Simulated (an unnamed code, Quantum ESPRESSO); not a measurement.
# LiMg in the Bh ordering: electron–phonon coupling with Quantum ESPRESSO

What λ does ph.x give for LiMg in the Bh ordering, and how does it hang on the broadening? The first relaxation steps of the session are not shown, so no cell shown is the starting entry, unless a step says so.

Main program and level: the unnamed code and Quantum ESPRESSO 7.5; DFT PBEsol, scalar-relativistic, plane waves, PAW, in the first sound run; inputs show where later runs differ.

The structure was built from a prototype and need not be the compound's stable phase.

### Step 1. The cell after earlier relaxation steps

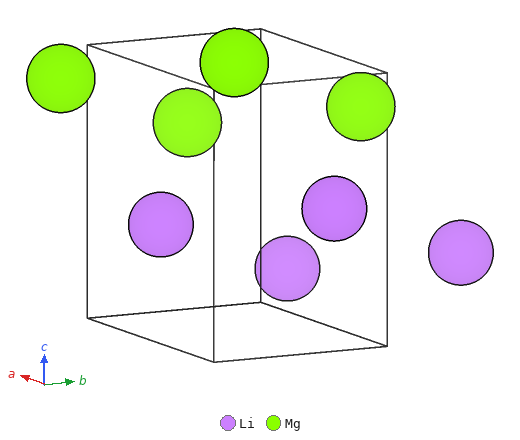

The cell as given, from a free direction (lithium purple, magnesium green). 2×2×1 cells are drawn.

### Step 2. Relaxing tightly for phonons

Residual forces and stress shift phonon frequencies, so the cell is relaxed again, with tight thresholds and the mesh and smearing of this input. Earlier relaxation steps are not shown.

Contents of input.yaml:

```yaml
crystal:
  lattice:
    - [3.1034620127, 2.8375e-06, 0.0]
    - [-1.5517334637, 2.6876755239, 0.0]
    - [0.0, 0.0, 5.0402399358]
  atoms:
    - { symbol: Li, position: [0.3333333333, 0.6666666667, 0.25] }
    - { symbol: Mg, position: [0.6666666667, 0.3333333333, 0.75] }
kpoints:
  mp_grid: { grid: [12, 12, 6] }
hamiltonian:
  xc: pbesol
scf:
  occupations: { method: methfessel_paxton, width: 0.2 }
output:
  forces: true
  stress: true
  eigenvalues: true
relax:
  adjacent_minimum: "off"
  f_tol: 0.001
  max_steps: 60
  cell: { stress_tol: 0.01 }
```

On the command line:

```sh
dft run input.yaml --threads 4 --pin off --max-ram 8192MiB --backend cpu --events-out ev --progress --plain --runs-dir out
```

Numbers of over 12 decimals in the logs are rounded to 6 here.

The program printed:

```text
[the first part of the log is left out]
  E_xc         = -38.093314
  E_vxc        = -49.377299  (∫ρ·V_xc dr)
  E_paw        = -300.856936  (= ΣΔE_a)
  E_vpaw       = -38.495016  (= ΣTr[D̂ρ^β])
  E_aug_tail   = 0.000014  (compensation charges beyond the density's cutoff)
  E_ewald      = -707.685931
  E_core_change = 0.058862  (= ΣΔE_core)
  E_smearing   = -0.002735  (= −TS)
  E_closure    = -0.000000  (closes the sum)
  Σ components = -2115.104283   (vs F -2115.104283, Δ=0.00e0)
--- Forces (eV/Å), atoms counted from 1 ---
  atom   1  Li     0.00000000     0.00000000     0.00000000
  atom   2  Mg    -0.00000000    -0.00000000     0.00000000
  max |Σ_I F_I| component: 4.63e-18 eV/Å
--- Stress (GPa, compression-positive) ---
        0.008992      -0.000000       0.000000
       -0.000000       0.008992       0.000000
        0.000000       0.000000      -0.004603
  P = ⅓ Tr σ = 0.0045 GPa (0.045 kbar)
--- Band table (eV; the first three rows and the last of 76) ---
  k-point 0: bands = ["-71.9854", "-42.2725", "-38.9327", "-38.9069", "-38.9069", "-2.2050", "2.6822", "4.6651", "15.1282", "15.1282", "16.9149"]
  k-point 1: bands = ["-71.9854", "-42.2725", "-38.9327", "-38.9069", "-38.9069", "-2.1087", "1.9024", "5.7694", "15.2709", "15.2709", "15.7717"]
  k-point 2: bands = ["-71.9854", "-42.2725", "-38.9326", "-38.9069", "-38.9069", "-1.8709", "0.9357", "7.7322", "13.0485", "15.6864", "15.6864"]
  k-point 75: bands = ["-71.9821", "-42.2603", "-38.9305", "-38.9304", "-38.9280", "4.2587", "4.7897", "5.2046", "5.6834", "6.2697", "8.3358"]
--- Relaxed structure (2 steps of the walk, 2 accepted, 1 SCFs on fresh bases) ---
  F+E_penalty+E_count = -2115.10428308 eV   max|allowed force component| = 4.626e-18 eV/Å   (the final SCF, on the basis selected at the relaxed cell)
  cell:  # Å, volume = 42.0692 Å³
    - [3.104537, 2.8384847577248617e-6, 0.0]
    - [-1.552271, 2.688607, 0.0]
    - [0.0, 0.0, 5.040105]
  atoms:
    - { symbol: Li, position: [0.333333, 0.666667, 0.250000] }
    - { symbol: Mg, position: [0.666667, 0.333333, 0.750000] }
```

Wall time 3.1 s (4 threads of Arm Neoverse V1, shared host); peak memory 0.35 GiB.

Little changed from the start: no atom moved by 0.005 Å and no cell edge by 0.1 %.

Numbers from this step:

```
pressure          : 0.004461 GPa
volume per atom   : 21.03 Å³
metallic on mesh  : yes
gap on the k-mesh : 0 eV
```

The largest force is now zero by symmetry and the largest stress component 0.0090 GPa.

### Step 3. Second program, ground state

ph.x needs a tightly converged ground state on the same k mesh; the cell is that of the step before.

This step: DFT PBEsol, scalar-relativistic, plane waves, GBRV ultrasoft pseudopotentials (Quantum ESPRESSO 7.5).

Contents of pw.in:

```
&CONTROL
  calculation = 'scf'
  prefix      = 'x'
  outdir      = './tmp'
  pseudo_dir  = './pseudo'
  tprnfor     = .true.
  tstress     = .true.
/
&SYSTEM
  ibrav       = 0
  nat         = 2
  ntyp        = 2
  ecutwfc     = 52.0
  ecutrho     = 416.0
  occupations = 'smearing'
  smearing    = 'mp'
  degauss     = 0.01469973
  nbnd        = 16
/
&ELECTRONS
  conv_thr    = 1.0d-11
  mixing_beta = 0.5
/
ATOMIC_SPECIES
 Li      6.9400  Li.upf
 Mg     24.3050  Mg.upf
CELL_PARAMETERS angstrom
     3.104537231    0.000002838    0.000000000
    -1.552271073    2.688606689    0.000000000
     0.000000000    0.000000000    5.040104586
ATOMIC_POSITIONS crystal
 Li     0.333333333   0.666666667   0.250000000
 Mg     0.666666667   0.333333333   0.750000000
K_POINTS automatic
 8 8 4 0 0 0
```

On the command line:

```sh
OMP_NUM_THREADS=1 mpirun -n 4 pw.x -nk 4 -in pw.in > pw.x.log
```

The program printed:

```text
Program PWSCF v.7.5

     This program is part of the open-source Quantum ESPRESSO suite
     for quantum simulation of materials; please cite
         "P. Giannozzi et al., J. Phys.:Condens. Matter 21 395502 (2009);
         "P. Giannozzi et al., J. Phys.:Condens. Matter 29 465901 (2017);
         "P. Giannozzi et al., J. Chem. Phys. 152 154105 (2020);
     in publications or presentations arising from this work. More details at

     Message from routine setup:
     using ibrav=0 with symmetry is DISCOURAGED, use correct ibrav instead

     G-vector sticks info
     --------------------
     sticks:   dense  smooth     PW     G-vecs:    dense   smooth      PW
     Sum         979     499    151                40567    14449    2407

     Using Slab Decomposition

     bravais-lattice index     =            0
     lattice parameter (alat)  =       5.8667  a.u.
     unit-cell volume          =     283.8968 (a.u.)^3
     number of atoms/cell      =            2
     number of atomic types    =            2
     number of electrons       =        13.00
     number of Kohn-Sham states=           16
     kinetic-energy cutoff     =      52.0000  Ry
     charge density cutoff     =     416.0000  Ry
     scf convergence threshold =      1.0E-11
     mixing beta               =       0.5000
     number of iterations used =            8  plain     mixing
     Exchange-correlation= SLA  PW   PSX  PSC
                           (   1   4  10   8   0   0   0)

     celldm(1)=   5.866725  celldm(2)=   0.000000  celldm(3)=   0.000000
     celldm(4)=   0.000000  celldm(5)=   0.000000  celldm(6)=   0.000000

     crystal axes: (cart. coord. in units of alat)
               a(1) = (   1.000000   0.000001   0.000000 )
               a(2) = (  -0.500001   0.866025   0.000000 )
               a(3) = (   0.000000   0.000000   1.623464 )

     reciprocal axes: (cart. coord. in units 2 pi/alat)
               b(1) = (  0.999999  0.577351 -0.000000 )
               b(2) = ( -0.000001  1.154701  0.000000 )
               b(3) = (  0.000000 -0.000000  0.615967 )

     PseudoPot. # 1 for Li read from file:
     ./pseudo/Li.upf
     Pseudo is Ultrasoft, Zval =  3.0
     Using radial grid of  751 points,  5 beta functions with:
                l(1) =   0
                l(2) =   0
                l(3) =   0
                l(4) =   1
                l(5) =   1
     Q(r) pseudized with 10 coefficients,  rinner =    1.150   1.150   1.150

     PseudoPot. # 2 for Mg read from file:
     ./pseudo/Mg.upf
     Pseudo is Ultrasoft, Zval = 10.0
     Using radial grid of  821 points,  7 beta functions with:
                l(1) =   0
                l(2) =   0
                l(3) =   0
                l(4) =   1
                l(5) =   1
                l(6) =   2
                l(7) =   2
     Q(r) pseudized with  8 coefficients,  rinner =    1.200   1.200   1.200
                                                       1.200   1.200

     atomic species   valence    mass     pseudopotential
     Li                3.00     6.94000     Li( 1.00)
     Mg               10.00    24.30500     Mg( 1.00)

      6 Sym. Ops. (no inversion) found ( 3 have fractional translation)

   Cartesian axes

     site n.     atom                  positions (alat units)
         1        Li     tau(   1) = (  -0.0000005   0.5773503   0.4058660  )
         2        Mg     tau(   2) = (   0.4999997   0.2886756   1.2175980  )

     number of k points=    36  Methfessel-Paxton smearing, width (Ry)=  0.0147
                       cart. coord. in units 2pi/alat
        k(    1) = (   0.0000000   0.0000000   0.0000000), wk =   0.0078125
        k(    2) = (   0.0000000   0.0000000   0.1539917), wk =   0.0156250
        k(    3) = (   0.0000000   0.0000000  -0.3079834), wk =   0.0078125
        k(    4) = (  -0.0000001   0.1443376   0.0000000), wk =   0.0468750
        k(    5) = (  -0.0000001   0.1443376   0.1539917), wk =   0.0937500
        k(    6) = (  -0.0000001   0.1443376  -0.3079834), wk =   0.0468750
        k(    7) = (  -0.0000003   0.2886751   0.0000000), wk =   0.0468750
        k(    8) = (  -0.0000003   0.2886751   0.1539917), wk =   0.0937500
        k(    9) = (  -0.0000003   0.2886751  -0.3079834), wk =   0.0468750
        k(   10) = (  -0.0000004   0.4330127   0.0000000), wk =   0.0468750
        k(   11) = (  -0.0000004   0.4330127   0.1539917), wk =   0.0937500
        k(   12) = (  -0.0000004   0.4330127  -0.3079834), wk =   0.0468750
        k(   13) = (   0.0000005  -0.5773503   0.0000000), wk =   0.0234375
        k(   14) = (   0.0000005  -0.5773503   0.1539917), wk =   0.0468750
        k(   15) = (   0.0000005  -0.5773503  -0.3079834), wk =   0.0234375
        k(   16) = (   0.1249998   0.2165065   0.0000000), wk =   0.0468750
[...]
k(   29) = (   0.1250003  -0.3608438   0.1539917), wk =   0.0937500
        k(   30) = (   0.1250003  -0.3608438  -0.3079834), wk =   0.0468750
        k(   31) = (   0.2499996   0.4330129   0.0000000), wk =   0.0468750
        k(   32) = (   0.2499996   0.4330129   0.1539917), wk =   0.0937500
        k(   33) = (   0.2499996   0.4330129  -0.3079834), wk =   0.0468750
        k(   34) = (   0.2499995   0.5773505   0.0000000), wk =   0.0468750
        k(   35) = (   0.2499995   0.5773505   0.1539917), wk =   0.0937500
        k(   36) = (   0.2499995   0.5773505  -0.3079834), wk =   0.0468750

     Dense  grid:    40567 G-vectors     FFT dimensions: (  40,  40,  64)

     Smooth grid:    14449 G-vectors     FFT dimensions: (  27,  27,  48)

     Initial potential from superposition of free atoms

     starting charge      12.2490, renormalised to      13.0000
     Starting wfcs are   10 randomized atomic wfcs +    6 random wfcs

     Self-consistent Calculation

     iteration #  1     ecut=    52.00 Ry     beta= 0.50
     Davidson diagonalization with overlap
     ethr =  1.00E-02,  avg # of iterations =  7.0

     total energy              =    -139.30754647 Ry
     estimated scf accuracy    <       0.94558221 Ry

     iteration #  2     ecut=    52.00 Ry     beta= 0.50
     Davidson diagonalization with overlap
     ethr =  7.27E-03,  avg # of iterations =  2.0

     total energy              =    -139.48299375 Ry
     estimated scf accuracy    <       0.07253970 Ry

     iteration #  3     ecut=    52.00 Ry     beta= 0.50
     Davidson diagonalization with overlap
     ethr =  5.58E-04,  avg # of iterations =  1.6

     total energy              =    -139.48858672 Ry
     estimated scf accuracy    <       0.00717082 Ry

     iteration #  4     ecut=    52.00 Ry     beta= 0.50
     Davidson diagonalization with overlap
     ethr =  5.52E-05,  avg # of iterations =  3.9

     total energy              =    -139.48902170 Ry
     estimated scf accuracy    <       0.00085608 Ry

     iteration #  5     ecut=    52.00 Ry     beta= 0.50
     Davidson diagonalization with overlap
     ethr =  6.59E-06,  avg # of iterations =  4.8

     total energy              =    -139.48909970 Ry
     estimated scf accuracy    <       0.00004180 Ry

     iteration #  6     ecut=    52.00 Ry     beta= 0.50
     Davidson diagonalization with overlap
     ethr =  3.22E-07,  avg # of iterations =  2.3

     total energy              =    -139.48911220 Ry
     estimated scf accuracy    <       0.00001155 Ry

     iteration #  7     ecut=    52.00 Ry     beta= 0.50
     Davidson diagonalization with overlap
     ethr =  8.89E-08,  avg # of iterations =  1.1

     total energy              =    -139.48911469 Ry
     estimated scf accuracy    <       0.00000031 Ry

     iteration #  8     ecut=    52.00 Ry     beta= 0.50
     Davidson diagonalization with overlap
     ethr =  2.39E-09,  avg # of iterations =  1.7

     total energy              =    -139.48911475 Ry
     estimated scf accuracy    <          3.7E-09 Ry

     iteration #  9     ecut=    52.00 Ry     beta= 0.50
     Davidson diagonalization with overlap
     ethr =  2.88E-11,  avg # of iterations =  3.4

     total energy              =    -139.48911476 Ry
     estimated scf accuracy    <          2.6E-10 Ry

     iteration # 10     ecut=    52.00 Ry     beta= 0.50
     Davidson diagonalization with overlap
     ethr =  2.00E-12,  avg # of iterations =  2.0

     total energy              =    -139.48911476 Ry
     estimated scf accuracy    <          2.2E-11 Ry

     iteration # 11     ecut=    52.00 Ry     beta= 0.50
     Davidson diagonalization with overlap
     ethr =  1.71E-13,  avg # of iterations =  1.5

     End of self-consistent calculation

          k = 0.0000 0.0000 0.0000 (  1785 PWs)   bands (ev):

   -72.2823 -42.3926 -39.2449 -39.2264 -39.2264  -2.4002   2.5093   4.5069
    14.9562  14.9562  16.7313  16.7313  17.5938  18.2886  18.9387  19.2679

          k = 0.0000 0.0000 0.1540 (  1810 PWs)   bands (ev):

   -72.2823 -42.3927 -39.2449 -39.2264 -39.2264  -2.1992   1.2182   6.5377
    14.2367  15.2770  15.2770  16.8647  16.8647  18.1556  18.1556  18.4851

          k = 0.0000 0.0000-0.3080 (  1822 PWs)   bands (ev):

   -72.2823 -42.3927 -39.2449 -39.2264 -39.2264  -1.9229   0.3707   9.2649
    10.9077  16.0619  16.0619  16.3270  16.3270  17.7727  17.7727  18.2338

          k =-0.0000 0.1443 0.0000 (  1791 PWs)   bands (ev):

   -72.2819 -42.3911 -39.2443 -39.2313 -39.2276  -2.0924   2.8150   4.7042
    12.2150  13.7067  15.4516  17.0451  17.2648  17.7613  18.8603  19.2850

          k =-0.0000 0.1443 0.1540 (  1802 PWs)   bands (ev):

   -72.2819 -42.3911 -39.2443 -39.2313 -39.2276  -1.8857   1.4872   6.7632
    12.4254  14.0340  14.4522  15.0184  16.4224  16.5368  18.4476  19.1339

          k =-0.0000 0.1443-0.3080 (  1798 PWs)   bands (ev):

   -72.2819 -42.3911 -39.2443 -39.2313 -39.2276  -1.5978   0.6230   9.5343
    10.9503  13.0617  14.1782  14.9539  15.0571  16.5244  17.7896  19.5828

          k =-0.0000 0.2887 0.0000 (  1790 PWs)   bands (ev):

   -72.2808 -42.3872 -39.2430 -39.2428 -39.2305  -1.1774   3.7310   5.2057
     8.7696  12.3498  13.3658  13.5954  15.3979  17.0371  18.2562  18.4718

          k =-0.0000 0.2887 0.1540 (  1794 PWs)   bands (ev):

   -72.2808 -42.3872 -39.2430 -39.2428 -39.2305  -0.9551   2.2847   7.2676
     9.0529  11.6914  12.6788  14.3459  15.2979  15.3159  17.3644  18.3962

          k =-0.0000 0.2887-0.3080 (  1796 PWs)   bands (ev):

[...]
k =-0.0000 0.4330 0.0000 (  1792 PWs)   bands (ev):

[...]
k =-0.0000 0.4330 0.1540 (  1798 PWs)   bands (ev):

[...]
k =-0.0000 0.4330-0.3080 (  1796 PWs)   bands (ev):

[...]
k = 0.0000-0.5774 0.0000 (  1814 PWs)   bands (ev):

[...]
k = 0.0000-0.5774 0.1540 (  1804 PWs)   bands (ev):

[...]
k = 0.0000-0.5774-0.3080 (  1800 PWs)   bands (ev):

[...]
k = 0.1250 0.2165 0.0000 (  1791 PWs)   bands (ev):

[...]
k = 0.1250 0.2165 0.1540 (  1804 PWs)   bands (ev):

[...]
k = 0.1250 0.2165-0.3080 (  1806 PWs)   bands (ev):

[...]
k = 0.1250 0.3608 0.0000 (  1796 PWs)   bands (ev):

[...]
k = 0.1250 0.3608 0.1540 (  1798 PWs)   bands (ev):

[...]
k = 0.1250 0.3608-0.3080 (  1794 PWs)   bands (ev):

[...]
k = 0.1250 0.5052 0.0000 (  1798 PWs)   bands (ev):

[...]
k = 0.1250 0.5052 0.1540 (  1799 PWs)   bands (ev):

[...]
k = 0.1250 0.5052-0.3080 (  1796 PWs)   bands (ev):

[...]
k = 0.1250-0.5052 0.0000 (  1798 PWs)   bands (ev):

[...]
k = 0.1250-0.5052 0.1540 (  1799 PWs)   bands (ev):

[...]
k = 0.1250-0.5052-0.3080 (  1796 PWs)   bands (ev):

[...]
k = 0.1250-0.3608 0.0000 (  1796 PWs)   bands (ev):

[...]
k = 0.1250-0.3608 0.1540 (  1798 PWs)   bands (ev):

[...]
k = 0.1250-0.3608-0.3080 (  1794 PWs)   bands (ev):

[...]
k = 0.2500 0.4330 0.0000 (  1793 PWs)   bands (ev):

[...]
k = 0.2500 0.4330 0.1540 (  1789 PWs)   bands (ev):

[...]
k = 0.2500 0.4330-0.3080 (  1808 PWs)   bands (ev):

   -72.2794 -42.3818 -39.2533 -39.2409 -39.2408   1.8616   3.3394   6.3010
     7.4032   7.6577   9.0175  13.1299  14.3201  17.5390  17.7341  19.2349

          k = 0.2500 0.5774 0.0000 (  1778 PWs)   bands (ev):

   -72.2791 -42.3807 -39.2536 -39.2448 -39.2403   3.0222   3.4586   5.4811
     7.8369   8.6591   8.8223  10.9185  11.0402  13.3170  19.9586  22.1432

          k = 0.2500 0.5774 0.1540 (  1799 PWs)   bands (ev):

   -72.2791 -42.3807 -39.2536 -39.2448 -39.2403   3.3057   3.6263   5.4726
     6.4761   7.4932   9.0142  12.1218  13.0015  14.4947  19.4265  20.2204

          k = 0.2500 0.5774-0.3080 (  1802 PWs)   bands (ev):

   -72.2791 -42.3807 -39.2536 -39.2448 -39.2404   3.5515   4.4690   4.5339
     5.9113   6.9577   8.5866  14.2504  15.1209  16.4320  16.6255  18.6417

     the Fermi energy is     3.4387 ev

!    total energy              =    -139.48911476 Ry
     estimated scf accuracy    <          6.6E-12 Ry
     smearing contrib. (-TS)   =      -0.00027713 Ry
     internal energy E=F+TS    =    -139.48883763 Ry

     The total energy is F=E-TS. E is the sum of the following terms:
     one-electron contribution =    -127.23884581 Ry
     hartree contribution      =      59.63529834 Ry
     xc contribution           =     -19.87133363 Ry
     ewald contribution        =     -52.01395653 Ry

     convergence has been achieved in  11 iterations

     Forces acting on atoms (cartesian axes, Ry/au):

     atom    1 type  1   force =     0.00000000    0.00000000    0.00000000
     atom    2 type  2   force =     0.00000000    0.00000000    0.00000000

     Total force =     0.000000     Total SCF correction =     0.000000

     Computing stress (Cartesian axis) and pressure

          total   stress  (Ry/bohr**3)                   (kbar)     P=       -2.02
  -0.00003398   0.00000000  -0.00000000           -5.00        0.00       -0.00
   0.00000000  -0.00003398   0.00000000            0.00       -5.00        0.00
   0.00000000   0.00000000   0.00002684            0.00        0.00        3.95

     Writing all to output data dir ./tmp/x.save/ :
     XML data file, charge density, pseudopotentials, collected wavefunctions

   JOB DONE.
```

Numbers from this step:

```
pressure : -0.2017 GPa
```

With these potentials, mesh and smearing the cell is at -0.20 GPa.

(Part 1 of 3 ends here.)

[Logs are printed without paths, hosts, clocks, repeated set-up lines and the standing remarks that a program may print on its own settings, such as how far it seeks lower states.]

[Hosts, paths, dates, database ids (printed as entryN), source tags and the programs' standing remarks are cut or masked in the printed files.]
